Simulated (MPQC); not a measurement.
**GaH3 (SMILES [GaH3]) at 6 levels**

Aim: a comparison of 6 runs (HF/STO-3G, HF/3-21G, HF/def2-SVP, PBE0/def2-SVP, PBE/aug-cc-pVDZ, MP2/cc-pVDZ) of GaH3. 

Program for the calculation: MPQC 2.3.1.

1 further run of the same task is left out (set aside as unsound or not needed).

## (1) The system as given

The species is GaH3 (4 atoms), meant as a singlet with charge 0. As SMILES, `[GaH3]`. The shape is that of a PBE0-D4/def2-TZVP optimisation.

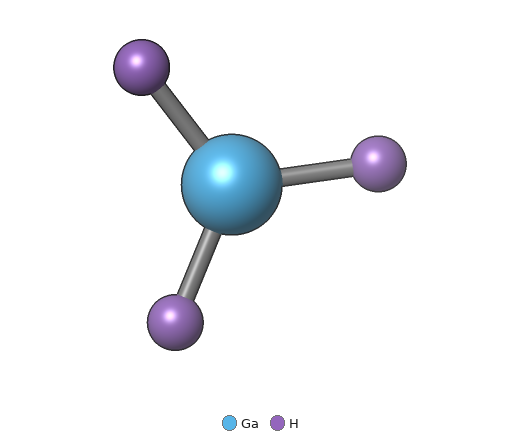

Viewed from a chosen angle; gallium blue, hydrogen purple.

## (2) Energy and forces at HF/STO-3G (run 1)

The input, job.in:

```
% emacs should use -*- KeyVal -*- mode
molecule<Molecule>: (
  symmetry = c1
  unit = angstrom
  { atoms geometry } = {
    Ga [ 0.013400 -0.014900 -0.004600 ]
    H  [ 1.252400 0.343800 0.887700 ]
    H  [ -0.552100 -1.477800 -0.009700 ]
    H  [ -0.658400 1.088700 -0.893700 ]
  }
)
basis<GaussianBasisSet>: (
  name = "STO-3G"
  molecule = $:molecule
  basisdir = "."
  puream = yes
)
mpqc: (
  checkpoint = no
  savestate = no
  restart = no
  do_energy = yes
  do_gradient = yes
  optimize = no
  mole<CLHF>: (
    molecule = $:molecule
    basis = $:basis
    total_charge = 0
    memory = 1000000000
    print_evals = yes
    maxiter = 120
    value_accuracy = 1e-08
    guess_wavefunction<CLHF>: (
      molecule = $:molecule
      total_charge = 0
      memory = 1000000000
      value_accuracy = 1e-3
      basis<GaussianBasisSet>: (
        name = "STO-3G"
        molecule = $:molecule
      )
    )
  )
)
```

The basis set STO-3G is read from a file made from the Basis Set Exchange's data (not shown).

On the command line:

```console
$ mpqc -o job.out job.in
```

The log of the run:

```text
MPQC: Massively Parallel Quantum Chemistry
[...]
      CLSCF::init: total charge = 0
[...]
      nbasis = 21
[...]
      iter     1 energy = -1902.2748330633 delta = 5.70648e-01
[...]
  LUMO is    18   A =   0.168390
  total scf energy = -1902.5731642648
[...]
Value of the MolecularEnergy: -1902.5731642648
  Gradient of the MolecularEnergy:
      1    0.0002430393
      2   -0.0000937131
      3   -0.0003077623
      4    0.0491207770
      5    0.0142913850
      6    0.0355775444
      7   -0.0225713397
      8   -0.0580805605
      9   -0.0000756688
     10   -0.0267924765
     11    0.0438828887
     12   -0.0351941134
[...]
      symmetry = c1
[...]
```

Wall time 0.38 s (1 thread of Intel Xeon Platinum 8488C (Sapphire Rapids), shared host).

## (3) Energy and gradient at HF/3-21G (run 2)

The input, job.in:

```
% GaH3
molecule<Molecule>: (
   symmetry = c1
   unit = angstrom
   { atoms geometry } = {
      Ga [ 0.013400      -0.014900      -0.004600 ]
      H  [ 1.252400       0.343800       0.887700 ]
      H  [ -0.552100      -1.477800      -0.009700 ]
      H  [ -0.658400       1.088700      -0.893700 ]
   }
)
basis<GaussianBasisSet>: (
   name = "3-21G"
   molecule = $:molecule
   basisdir = "."
   puream = yes
)
mpqc: (
   checkpoint = no
   savestate = no
   restart = no
   do_energy = yes
   do_gradient = yes
   optimize = no
   mole<CLHF>: (
      molecule = $:molecule
      basis = $:basis
      total_charge = 0
      memory = 1000000000
      print_evals = yes
      maxiter = 120
      value_accuracy = 1e-08
      guess_wavefunction<CLHF>: (
         molecule = $:molecule
         total_charge = 0
         memory = 1000000000
         value_accuracy = 1e-3
         basis<GaussianBasisSet>: (
            name = "3-21G"
            molecule = $:molecule
         )
      )
   )
)
```

The basis set 3-21G is read from a file made from the Basis Set Exchange's data (not shown).

On the command line:

```console
$ mpqc -o job.out job.in
```

The log of the run:

```text
MPQC: Massively Parallel Quantum Chemistry
[...]
      CLSCF::init: total charge = 0
[...]
      nbasis = 29
[...]
      iter     1 energy = -1912.6316304542 delta = 5.41744e-01
[...]
  LUMO is    18   A =   0.031047
  total scf energy = -1915.5238425092
[...]
Value of the MolecularEnergy: -1915.5238425092
  Gradient of the MolecularEnergy:
      1   -0.0000744677
      2    0.0000286738
      3    0.0000639815
      4   -0.0022866247
      5   -0.0006752412
      6   -0.0016892272
      7    0.0010781351
      8    0.0027228935
      9   -0.0000163498
     10    0.0012829573
     11   -0.0020763261
     12    0.0016415955
[...]
      symmetry = c1
[...]
```

Run time: 0.32 s. Hardware: 1 thread of Intel Xeon Platinum 8488C (Sapphire Rapids), shared host.

Runs 3 to 4 aren't shown in full; the table further down has their settings and results.

## (4) Energy and forces at PBE/aug-cc-pVDZ (run 5)

The input, job.in:

```
molecule<Molecule>: (
    symmetry = c1
    unit = angstrom
    { atoms geometry } = {
        Ga [ 0.013400    -0.014900    -0.004600 ]
        H  [ 1.252400     0.343800     0.887700 ]
        H  [ -0.552100    -1.477800    -0.009700 ]
        H  [ -0.658400     1.088700    -0.893700 ]
    }
)
basis<GaussianBasisSet>: (
    name = "aug-cc-pVDZ"
    molecule = $:molecule
    basisdir = "."
    puream = yes
)
mpqc: (
    checkpoint = no
    savestate = no
    restart = no
    do_energy = yes
    do_gradient = yes
    optimize = no
    mole<CLKS>: (
        molecule = $:molecule
        basis = $:basis
        total_charge = 0
        memory = 1000000000
        print_evals = yes
        maxiter = 120
        value_accuracy = 1e-08
        functional<StdDenFunctional>: ( name = "PBE" )
        integrator<RadialAngularIntegrator>: ( grid = xfine )
        guess_wavefunction<ExtendedHuckelWfn>: (
            molecule = $:molecule
            total_charge = 0
            multiplicity = 1
            basis<GaussianBasisSet>: (
                name = "STO-3G"
                molecule = $:molecule
            )
        )
    )
)
```

The basis set aug-cc-pVDZ is read from a file made from the Basis Set Exchange's data (not shown).

On the command line:

```console
$ mpqc job.in > job.out
```

The log of the run:

```text
MPQC: Massively Parallel Quantum Chemistry
[...]
  CLSCF::init: total charge = 0
[...]
  nbasis = 63
[...]
  WARNING: BeckeIntegrationWeight usually uses the atomic maximum
           probability radius, however this is not available for
[...]
  Integrated electron density error = -0.000126677466
  iter     1 energy = -1763.4768516901 delta = 2.78717e-01
[...]
  Integrated electron density error = 0.000000034567
  iter    20 energy = -1926.2801394252 delta = 2.68819e-07
  Integrated electron density error = 0.000000034568
  iter    21 energy = -1926.2801394252 delta = 6.39457e-08
  Integrated electron density error = 0.000000034567
  iter    22 energy = -1926.2801394252 delta = 2.13760e-08
[...]
  LUMO is    18   A =  -0.098569
  total scf energy = -1926.2801394252
[...]
  Integrated electron density error = 0.000000013831
  Total Gradient:
[...]
Value of the MolecularEnergy: -1926.2801394252
  Gradient of the MolecularEnergy:
      1   -0.0000649375
      2    0.0000261263
      3    0.0000535580
      4   -0.0023916491
      5   -0.0007041020
      6   -0.0017595767
      7    0.0011215566
      8    0.0028453421
      9   -0.0000126511
     10    0.0013350300
     11   -0.0021673664
     12    0.0017186698
[...]
        symmetry = c1
[...]
```

Wall time 65 s (1 thread of Intel Xeon Platinum 8488C (Sapphire Rapids), shared host); peak memory 0.37 GiB.

## (5) Energy and forces at MP2/cc-pVDZ (run 6)

The input, run.in:

```
% GaH3
molecule<Molecule>: (
    symmetry = c1
    unit = angstrom
    { atoms geometry } = {
        Ga [ 0.013400    -0.014900    -0.004600 ]
        H  [ 1.252400     0.343800     0.887700 ]
        H  [ -0.552100    -1.477800    -0.009700 ]
        H  [ -0.658400     1.088700    -0.893700 ]
    }
)
basis<GaussianBasisSet>: (
    name = "cc-pVDZ"
    molecule = $:molecule
    basisdir = "."
    puream = yes
)
mpqc: (
    checkpoint = no
    savestate = no
    restart = no
    do_energy = yes
    do_gradient = yes
    optimize = no
    mole<MBPT2>: (
        molecule = $:molecule
        basis = $:basis
        memory = 1000000000
        method = mp
        nfzc = 9
        reference<CLHF>: (
            molecule = $:molecule
            basis = $:basis
            total_charge = 0
            memory = 1000000000
            print_evals = yes
            maxiter = 120
            value_accuracy = 1e-08
            guess_wavefunction<CLHF>: (
                molecule = $:molecule
                total_charge = 0
                memory = 1000000000
                value_accuracy = 1e-3
                basis<GaussianBasisSet>: (
                    name = "STO-3G"
                    molecule = $:molecule
                )
            )
        )
    )
)
```

The basis set cc-pVDZ is read from a file made from the Basis Set Exchange's data (not shown).

On the command line:

```console
$ mpqc run.in > run.out
```

The log of the run:

```text
MPQC: Massively Parallel Quantum Chemistry
[...]
      CLSCF::init: total charge = 0
[...]
      nbasis = 21
[...]
      iter     1 energy = -1902.2748330633 delta = 5.70648e-01
[...]
  LUMO is    18   A =   0.034431
  total scf energy = -1924.9282759198
[...]
  MP2 correlation energy [au]:         -0.096523768958
  MP2 energy [au]:                   -1925.024799688788
[...]
Value of the MolecularEnergy: -1925.0247996888
  Gradient of the MolecularEnergy:
      1   -0.0000749964
      2    0.0000292553
      3    0.0000638197
      4    0.0007414287
      5    0.0002020534
      6    0.0004939802
      7   -0.0003057073
      8   -0.0008529046
      9   -0.0000274220
     10   -0.0003607249
     11    0.0006215959
     12   -0.0005303779
[...]
        symmetry = c1
[...]
```

Wall time 15 s (1 thread of Intel Xeon Platinum 8488C (Sapphire Rapids), shared host).

## (6) All runs side by side

```
run            level  starting guess  integration grid   energy (Eh)  HOMO energy (eV)  LUMO energy (eV)  HOMO–LUMO gap (eV)  wall time
  1        HF/STO-3G          STO-3G                 –  -1902.573164             -6.90              4.58               11.48     0.38 s
  2         HF/3-21G           3-21G                 –  -1915.523843            -11.51              0.84               12.35     0.32 s
  3      HF/def2-SVP   huckel STO-3G                 –  -1924.713867            -11.65              0.97               12.62      1.4 s
  4    PBE0/def2-SVP          STO-3G             xfine  -1926.111648             -8.57             -1.81                6.76       14 s
  5  PBE/aug-cc-pVDZ   huckel STO-3G             xfine  -1926.280139             -7.34             -2.68                4.66       65 s
  6      MP2/cc-pVDZ          STO-3G                 –  -1925.024800            -11.62              0.94               12.56       15 s
```

## (7) Outcome

| quantity | value |
| --- | --- |
| run 6: total energy | -1925.02480 Eh |
| run 6: HOMO energy (Hartree–Fock orbitals) | -11.62 eV |
| run 6: LUMO energy (Hartree–Fock orbitals) | 0.94 eV |
| run 6: HOMO–LUMO gap (Hartree–Fock orbitals) | 12.56 eV |
| run 6: correlation energy (9 core orbitals frozen) | -96.5 mEh |
| run 6: largest force on an atom | 0.047 eV/Å |

Over runs 1, 2, 3, 4, 5 the HOMO–LUMO gap runs from 4.66 eV (PBE/aug-cc-pVDZ) to 12.62 eV (HF/def2-SVP). The two ends differ in method and basis. Totals of different functionals can't be ranked against each other. In run 1 the basis is minimal, so the values are rough. All runs together took 97 s, the longest 65 s.
